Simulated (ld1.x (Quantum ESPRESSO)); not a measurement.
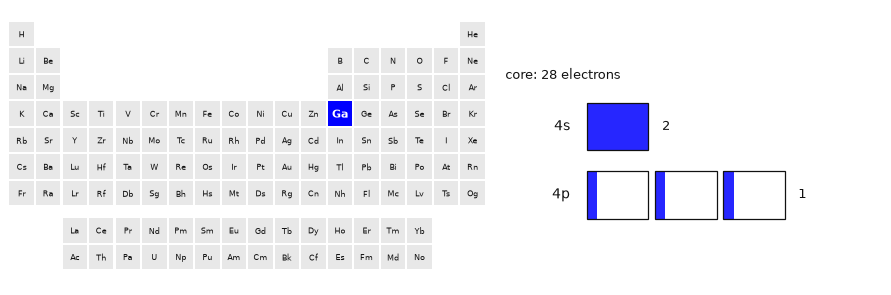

Left, the place of gallium in the periodic table; right, the valence shells of the reference configuration: a box for each of the 2l + 1 orbitals, shaded by the share of the shell that is filled, with the electron count at the right.

## Run report: Ga, pseudopotential generation (part 1 of 2)

Gallium (Ga, Z = 31), core [Ar] 3d10, reference valence 4s2 4p1, valence charge 3. Computed at this level: ultrasoft potential, PBE, scalar-relativistic, made with ld1.x (Quantum ESPRESSO) 7.5.

## Summary

- outcome: generated, with a ghost state
- cutoffs needed: 6 Ry or less and 8 Ry (the cutoffs, on a coarse ladder, from which the occupation-weighted sum of valence levels, in a spherical-Bessel basis at the reference potential, stays within 10 and 1 mRy of its value at 400 Ry); ghost states and empty shells don't enter this sum
- ghost test: ghost state below the valence levels: d at -14.9 eV (spherical-Bessel basis up to 400 Ry, 20 bohr box)
- largest excitation error: -191 meV (all-electron minus pseudo) for 4s1 4p0, out of 7 test configurations
- lowest eigenvalue of the overlap operator S in a Bessel basis (separate test): 0.6 (p channel)
- density cutoff estimated by the generator: 146 Ry
- range over which the phases arctan(r u′/u) at the test radius agree within 0.05 rad (a looser test near the poles than one of phase shifts): s: over the whole range computed; p: up to about 4.8 Ry; d: between about -1.0 and 5.0 Ry
- hardware: 1 CPU thread, shared host
- wall time: 1.2 s

## Notes

The potential has a bound ghost state, so it can't be used as it stands.

## The input
```
 &input
   title='Ga', zed=31., rel=1, dft='PBE', iswitch=3,
   config='[Ar] 3d10 4s2 4p1 4d-2',
   nld=3, rlderiv=2.55, eminld=-3.0, emaxld=5.0, deld=0.02
 /
 &inputp
   pseudotype=3, tm=.true., lloc=-1, rcloc=1.80,
   nlcc=.true., new_core_ps=.true.,
   which_augfun='PSQ', rmatch_augfun=1.60,
   file_pseudopw='Ga.UPF', file_wfcaegen='ae.wfc', file_wfcncgen='nc.wfc', file_beta='beta', file_chi='chi', file_wfcusgen='us.wfc'
 /
6
4S  1  0   2.00   0.00  2.00  2.30  0.0
4S  1  0   0.00   4.70  2.00  2.30  0.0
4P  2  1   1.00   0.00  1.80  2.35  0.0
4P  2  1   0.00   2.80  1.80  2.35  0.0
4D  3  2  -2.00   0.25  1.85  2.30  0.0
4D  3  2  -2.00   0.85  1.85  2.30  0.0
 &test
   configts(1)='4s2 4p1'
 /
```

## Input of the test run
```
 &input
   title='Ga', zed=31., rel=1, dft='PBE', iswitch=2,
   config='[Ar] 3d10 4s2 4p1 4d-2'
 /
 &test
   file_pseudo='Ga.UPF', nconf=8,
   configts(1)='4s2 4p1',
   configts(2)='4s2 4p0',
   configts(3)='4s1 4p0',
   configts(4)='4s2 4p0.5',
   configts(5)='4s1 4p2',
   configts(6)='4s1 4p1',
   configts(7)='4s0 4p3',
   configts(8)='4s2 4p1.3'
 /
```

Launched with:
```bash
ld1.x < Ga.in > Ga.out
```

## The program's output
```
     Program LD1 v.7.5
     --------------------------- All-electron run ----------------------------

     Ga
     scalar relativistic calculation

     atomic number is 31.00
     dft =PBE   lsd =0 sic =0 latt =0  beta=0.20 tr2=1.0E-14
     Exchange-correlation= PBE
                           (   1   4   3   4   0   0   0)
     mesh =1205 r(mesh) = 101.09016 a.u. xmin = -7.00 dx = 0.01250
     1 Ry =  13.60569312 eV, c = 137.03599908

     n l     nl                  e(Ry)          e(Ha)          e(eV)
     1 0     1S 1( 2.00)      -751.8885      -375.9443    -10229.9645
     2 0     2S 1( 2.00)       -92.7792       -46.3896     -1262.3250
     2 1     2P 1( 6.00)       -80.7630       -40.3815     -1098.8366
     3 0     3S 1( 2.00)       -10.8870        -5.4435      -148.1258
     3 1     3P 1( 6.00)        -7.2660        -3.6330       -98.8592
     3 2     3D 1(10.00)        -1.4078        -0.7039       -19.1544
     4 0     4S 1( 2.00)        -0.6577        -0.3288        -8.9483
     4 1     4P 1( 1.00)        -0.1896        -0.0948        -2.5791

     final scf error:  1.8E-15 reached in  28 iterations

     Etot =   -3887.879138 Ry,   -1943.939569 Ha,  -52897.290452 eV

     Ekin =    3953.977613 Ry,    1976.988806 Ha,   53796.606017 eV
     Encl =   -9369.232565 Ry,   -4684.616282 Ha, -127474.903073 eV
     Eh   =    1678.315257 Ry,     839.157629 Ha,   22834.642352 eV
     Exc  =    -150.939443 Ry,     -75.469722 Ha,   -2053.635748 eV

     normalization and overlap integrals

     s(1S/1S) =  1.000000  <r> =   0.0486  <r2> =    0.0032  r(max) =   0.0319
     s(2S/2S) =  1.000000  <r> =   0.2178  <r2> =    0.0560  r(max) =   0.1833
     s(2P/2P) =  1.000000  <r> =   0.1907  <r2> =    0.0446  r(max) =   0.1464
     s(3S/3S) =  1.000000  <r> =   0.6518  <r2> =    0.4906  r(max) =   0.5647
     s(3P/3P) =  1.000000  <r> =   0.6791  <r2> =    0.5442  r(max) =   0.5647
     s(3D/3D) =  1.000000  <r> =   0.8106  <r2> =    0.8629  r(max) =   0.5305
     s(4S/4S) =  1.000000  <r> =   2.3423  <r2> =    6.3902  r(max) =   1.8984
     s(4P/4P) =  1.000000  <r> =   3.4262  <r2> =   14.2371  r(max) =   2.5307

     ------------------------ End of All-electron run ------------------------

     --------------------- Generating US pseudopotential ---------------------

      Generating local potential from pseudized AE potential:
      Matching radius rcloc =   1.8000

      Local pseudo, rcloc= 1.806 Estimated cut-off energy=     7.48 Ry

      Computing core charge for nlcc:

       r > 1.55 : true rho core
      Core charge pseudized with two Bessel functions
      Integrated core pseudo-charge :   7.48
      Wfc-us  4S rcutus= 2.319  Estimated cut-off energy=     8.75 Ry
      Wfc-us  4S rcutus= 2.319  Estimated cut-off energy=    21.92 Ry
      Wfc-us  4P rcutus= 2.377  Estimated cut-off energy=    13.12 Ry
      Wfc-us  4P rcutus= 2.377  Estimated cut-off energy=    23.83 Ry
      Wfc-us  4D rcutus= 2.319  Estimated cut-off energy=    19.00 Ry
      Wfc-us  4D rcutus= 2.319  Estimated cut-off energy=    19.65 Ry

     Q pseudized with Bessel functions
     Expected ecutrho=     145.6740 due to l1=  2   l2=  2

     ------------------- End of pseudopotential generation -------------------

     --------------------------- All-electron run ----------------------------

     Ga
     scalar relativistic calculation

     atomic number is 31.00
     dft =PBE   lsd =0 sic =0 latt =0  beta=0.20 tr2=1.0E-14
     Exchange-correlation= PBE
                           (   1   4   3   4   0   0   0)
     mesh =1205 r(mesh) = 101.09016 a.u. xmin = -7.00 dx = 0.01250
     1 Ry =  13.60569312 eV, c = 137.03599908

     n l     nl                  e(Ry)          e(Ha)          e(eV)
     1 0     1S 1( 2.00)      -751.8885      -375.9443    -10229.9645
     2 0     2S 1( 2.00)       -92.7792       -46.3896     -1262.3250
     2 1     2P 1( 6.00)       -80.7630       -40.3815     -1098.8366
     3 0     3S 1( 2.00)       -10.8870        -5.4435      -148.1258
     3 1     3P 1( 6.00)        -7.2660        -3.6330       -98.8592
     3 2     3D 1(10.00)        -1.4078        -0.7039       -19.1544
     4 0     4S 1( 2.00)        -0.6577        -0.3288        -8.9483
     4 1     4P 1( 1.00)        -0.1896        -0.0948        -2.5791

     final scf error:  1.8E-15 reached in  28 iterations

     Etot =   -3887.879138 Ry,   -1943.939569 Ha,  -52897.290452 eV

     Ekin =    3953.977613 Ry,    1976.988806 Ha,   53796.606017 eV
     Encl =   -9369.232565 Ry,   -4684.616282 Ha, -127474.903073 eV
     Eh   =    1678.315257 Ry,     839.157629 Ha,   22834.642352 eV
     Exc  =    -150.939443 Ry,     -75.469722 Ha,   -2053.635748 eV

     normalization and overlap integrals

     s(1S/1S) =  1.000000  <r> =   0.0486  <r2> =    0.0032  r(max) =   0.0319
     s(2S/2S) =  1.000000  <r> =   0.2178  <r2> =    0.0560  r(max) =   0.1833
     s(2P/2P) =  1.000000  <r> =   0.1907  <r2> =    0.0446  r(max) =   0.1464
     s(3S/3S) =  1.000000  <r> =   0.6518  <r2> =    0.4906  r(max) =   0.5647
     s(3P/3P) =  1.000000  <r> =   0.6791  <r2> =    0.5442  r(max) =   0.5647
     s(3D/3D) =  1.000000  <r> =   0.8106  <r2> =    0.8629  r(max) =   0.5305
     s(4S/4S) =  1.000000  <r> =   2.3423  <r2> =    6.3902  r(max) =   1.8984
     s(4P/4P) =  1.000000  <r> =   3.4262  <r2> =   14.2371  r(max) =   2.5307

     ------------------------ End of All-electron run ------------------------

     Computing logarithmic derivative in   2.54666
     Computing logarithmic derivative in   2.54666
     Computing the partial wave expansion
     R is outside the sphere for l=    0 j= 0.00
     R is outside the sphere for l=    0 j= 0.00
     R is outside the sphere for l=    1 j= 0.00
     R is outside the sphere for l=    1 j= 0.00
     R is outside the sphere for l=    2 j= 0.00
     R is outside the sphere for l=    2 j= 0.00

     ---------------------- Testing the pseudopotential ----------------------

     Ga
     scalar relativistic calculation

     atomic number is 31.00   valence charge is  3.00
     dft =PBE   lsd =0 sic =0 latt =0  beta=0.20 tr2=1.0E-14
     mesh =1205 r(mesh) = 101.09016 xmin = -7.00 dx = 0.01250

     n l     nl             e AE (Ry)        e PS (Ry)    De AE-PS (Ry)
     1 0     4S   1( 2.00)       -0.65769       -0.65769        0.00000
     2 1     4P   1( 1.00)       -0.18956       -0.18956        0.00000

     eps = 2.1E-16  iter =  3

     Etot =   -3887.879138 Ry,   -1943.939569 Ha,  -52897.290452 eV
     Etotps =   -14.845658 Ry,      -7.422829 Ha,    -201.985471 eV

     Ekin =       1.632795 Ry,       0.816398 Ha,      22.215311 eV
     Encl =      -8.179075 Ry,      -4.089538 Ha,    -111.281986 eV
     Ehrt =       3.052782 Ry,       1.526391 Ha,      41.535213 eV
     Ecxc =     -12.288161 Ry,      -6.144081 Ha,    -167.188951 eV
     (Ecc =     -10.524331 Ry,      -5.262166 Ha,    -143.190823 eV)
     Epseu=       0.936001 Ry,       0.468000 Ha,      12.734942 eV

     ---------------------- End of pseudopotential test ----------------------
```

## Output of the test run (extracts)
```
     ---------------------- Testing the pseudopotential ----------------------

     Ga
     scalar relativistic calculation

     atomic number is 31.00   valence charge is  3.00
     dft =PBE   lsd =0 sic =0 latt =0  beta=0.20 tr2=1.0E-14
     mesh =1205 r(mesh) = 101.09016 xmin = -7.00 dx = 0.01250

     n l     nl             e AE (Ry)        e PS (Ry)    De AE-PS (Ry)
     1 0     4S   1( 2.00)       -0.65769       -0.65769        0.00000
     2 1     4P   1( 1.00)       -0.18956       -0.18956        0.00000

     eps = 2.1E-16  iter =  3

     Etot =   -3887.879138 Ry,   -1943.939569 Ha,  -52897.290452 eV
     Etotps =   -14.845658 Ry,      -7.422829 Ha,    -201.985471 eV

     Ekin =       1.632795 Ry,       0.816398 Ha,      22.215311 eV
     Encl =      -8.179075 Ry,      -4.089538 Ha,    -111.281986 eV
     Ehrt =       3.052782 Ry,       1.526391 Ha,      41.535213 eV
     Ecxc =     -12.288161 Ry,      -6.144081 Ha,    -167.188951 eV
     (Ecc =     -10.524331 Ry,      -5.262166 Ha,    -143.190823 eV)
     Epseu=       0.936001 Ry,       0.468000 Ha,      12.734942 eV

     ---------------------- End of pseudopotential test ----------------------

     ---------------------- Testing the pseudopotential ----------------------

     Ga
     scalar relativistic calculation

     atomic number is 31.00   valence charge is  3.00
     dft =PBE   lsd =0 sic =0 latt =0  beta=0.20 tr2=1.0E-14
     mesh =1205 r(mesh) = 101.09016 xmin = -7.00 dx = 0.01250

     n l     nl             e AE (Ry)        e PS (Ry)    De AE-PS (Ry)
     1 0     4S   1( 2.00)       -1.20034       -1.20467        0.00433
     2 1     4P   1( 0.00)       -0.66647       -0.66907        0.00259

     eps = 9.3E-16  iter =  7

     Etot =   -3887.461073 Ry,   -1943.730537 Ha,  -52891.602393 eV
     Etotps =   -14.426674 Ry,      -7.213337 Ha,    -196.284899 eV
     dEtot_ae =       0.418065 Ry
     dEtot_ps =       0.418984 Ry,   Delta E=      -0.000920 Ry

     Ekin =       1.206916 Ry,       0.603458 Ha,      16.420922 eV
     Encl =      -6.276106 Ry,      -3.138053 Ha,     -85.390773 eV
     Ehrt =       1.628574 Ry,       0.814287 Ha,      22.157882 eV
     Ecxc =     -11.901069 Ry,      -5.950534 Ha,    -161.922291 eV
     (Ecc =     -10.524331 Ry,      -5.262166 Ha,    -143.190823 eV)
     Epseu=       0.915011 Ry,       0.457506 Ha,      12.449361 eV

     ---------------------- End of pseudopotential test ----------------------

     ---------------------- Testing the pseudopotential ----------------------

     Ga
     scalar relativistic calculation

     atomic number is 31.00   valence charge is  3.00
     dft =PBE   lsd =0 sic =0 latt =0  beta=0.20 tr2=1.0E-14
     mesh =1205 r(mesh) = 101.09016 xmin = -7.00 dx = 0.01250

     n l     nl             e AE (Ry)        e PS (Ry)    De AE-PS (Ry)
     1 0     4S   1( 1.00)       -1.91606       -1.93961        0.02355  !
     2 1     4P   1( 0.00)       -1.30377       -1.32041        0.01664  !

     eps = 4.2E-17  iter =  7

     Etot =   -3885.908206 Ry,   -1942.954103 Ha,  -52870.474558 eV
     Etotps =   -12.860689 Ry,      -6.430345 Ha,    -174.978594 eV
     dEtot_ae =       1.970932 Ry
     dEtot_ps =       1.984969 Ry,   Delta E=      -0.014037 Ry

     Ekin =       0.719831 Ry,       0.359916 Ha,       9.793805 eV
     Encl =      -3.317023 Ry,      -1.658512 Ha,     -45.130401 eV
     Ehrt =       0.435388 Ry,       0.217694 Ha,       5.923756 eV
     Ecxc =     -11.236657 Ry,      -5.618329 Ha,    -152.882509 eV
     (Ecc =     -10.524331 Ry,      -5.262166 Ha,    -143.190823 eV)
     Epseu=       0.537772 Ry,       0.268886 Ha,       7.316755 eV

     ---------------------- End of pseudopotential test ----------------------

     ---------------------- Testing the pseudopotential ----------------------

     Ga
     scalar relativistic calculation

     atomic number is 31.00   valence charge is  3.00
     dft =PBE   lsd =0 sic =0 latt =0  beta=0.20 tr2=1.0E-14
     mesh =1205 r(mesh) = 101.09016 xmin = -7.00 dx = 0.01250

     n l     nl             e AE (Ry)        e PS (Ry)    De AE-PS (Ry)
     1 0     4S   1( 2.00)       -0.91338       -0.91468        0.00129
     2 1     4P   1( 0.50)       -0.41320       -0.41386        0.00066

     eps = 9.9E-16  iter =  7

     Etot =   -3887.729917 Ry,   -1943.864958 Ha,  -52895.260192 eV
     Etotps =   -14.696297 Ry,      -7.348148 Ha,    -199.953303 eV
     dEtot_ae =       0.149221 Ry
     dEtot_ps =       0.149362 Ry,   Delta E=      -0.000140 Ry

     Ekin =       1.466329 Ry,       0.733165 Ha,      19.950427 eV
     Encl =      -7.307081 Ry,      -3.653541 Ha,     -99.417904 eV
     Ehrt =       2.323000 Ry,       1.161500 Ha,      31.606023 eV
     Ecxc =     -12.111475 Ry,      -6.055738 Ha,    -164.785019 eV
     (Ecc =     -10.524331 Ry,      -5.262166 Ha,    -143.190823 eV)
     Epseu=       0.932931 Ry,       0.466465 Ha,      12.693169 eV

     ---------------------- End of pseudopotential test ----------------------
```

(Continued in part 2.)
